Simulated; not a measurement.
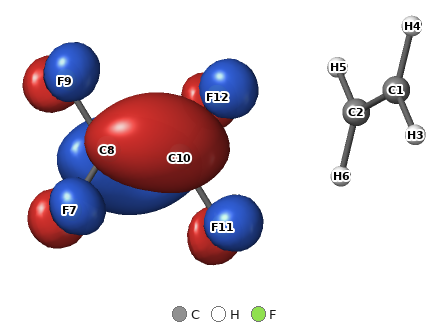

*C2H4···C2F4 (SMILES C=C.FC(F)=C(F)F). The HOMO at ±0.15 Å⁻³ᐟ² (red and blue are the two phases), seen at a tilt.*

Geometry: PBE0-D4/def2-TZVP.

These are results of RKS PBE0-D4/def2-TZVPPD, not measurements.

```xyz
12

C     0.0690    0.6024   -2.8118
C     0.1737   -0.0990   -1.6949
H     0.9093    1.1550   -3.2181
H    -0.8606    0.6514   -3.3685
H    -0.6661   -0.6552   -1.2921
H     1.1052   -0.1511   -1.1414
F     0.5747    1.1090    3.1316
C    -0.2923    0.2636    2.6321
F    -1.5311    0.5396    2.9559
C     0.0487   -0.7645    1.8781
F     1.2880   -1.0407    1.5524
F    -0.8182   -1.6104    1.3768
```

**What is the character of this orbital?**

By Hirshfeld shares it lies mainly on C10 (about 30 %), C8 (about 30 %), F9 (about 10 %), F7 (about 10 %), F12 (about 10 %) and F11 (about 10 %); π-bonding across C10–C8. Its energy is −7.61 eV.

Cost: the PBE0-D4/def2-TZVPPD run behind this (12 atoms in its input) took 5.5 s on one NVIDIA H100 GPU, with 2 threads of AMD EPYC 7R13. The host and GPU were shared with other jobs. The program was a development build.
